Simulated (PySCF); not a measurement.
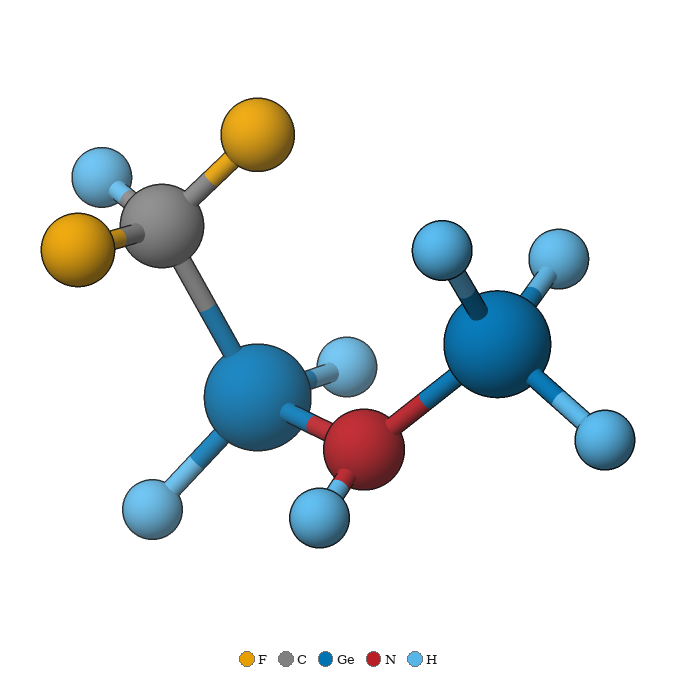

The picture shows a molecular structure as a ball-and-stick model.

The computed structure is the end point of a PBE0-D3(BJ)/def2-SVP optimisation. No frequency run is at hand to confirm it as a minimum.

What does the picture show?

The molecule is CH7F2Ge2N. Its SMILES string is `F[CH](F)[GeH2][NH][GeH3]`. Among its groups: C–F bond. The point group is C1. Coordination, clear cases only: 1 C tetrahedral; 2 Ge tetrahedral.

Run time: the PBE0-D3(BJ)/def2-SVP geometry optimisation behind this (13 atoms in its input) took 3.4 min of wall time on one thread (processor not recorded).
